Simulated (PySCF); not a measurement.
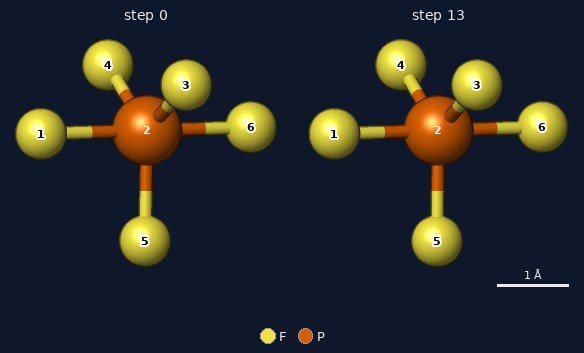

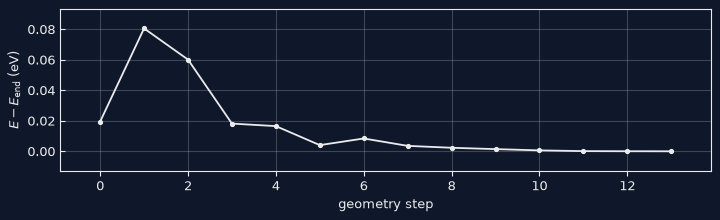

First and last geometry of a relaxation of PF$_{5}$, with the history of the run. A ball-and-stick model, seen at a tilt.

The start comes from GFN2-xTB. Its atoms were then displaced at random by about 0.01 Å.

The calculation used PySCF, PBE0-D3(BJ)/def2-SVP geometry optimisation, gas phase. 

Question: What do the curves and the structures tell?

Answer: It converged. Over 13 geometry steps the energy falls by 0.020 eV. The largest move after the best rigid fit is that of F1, 0.028 Å. By element the largest moves are F 0.028 Å, P 0.009 Å. Some distances before and after: F1–P2 1.613 → 1.594 Å, P2–F6 1.586 → 1.594 Å, P2–F3 1.564 → 1.568 Å.

Timing: the PBE0-D3(BJ)/def2-SVP geometry optimisation behind this (6 atoms in its input) needed 22 s of wall time on one thread of Intel Xeon 6975P-C, with a peak memory of 0.38 GiB. The host was shared, so the time is rough.
